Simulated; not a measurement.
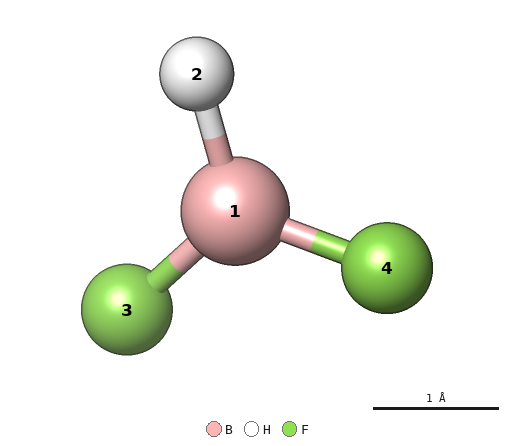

The view is orthographic, and the bar gives the scale. The computed structure is the end point of a PBE0-D4/def2-TZVP optimisation.

Write Cartesian coordinates in Å in the frame of the picture: x to the right, y up, z towards the viewer, origin at the mean of the atomic positions.

```xyz
4
BF2H
B   -0.01   0.04   0.01
H   -0.32   1.13   0.36
F   -0.88  -0.75  -0.58
F    1.20  -0.42   0.21
```

Time and hardware: the PBE0-D4/def2-TZVP relaxation behind this (4 atoms in its input) took 3.6 s of wall time on 4 threads (processor not recorded). The program was a development build.
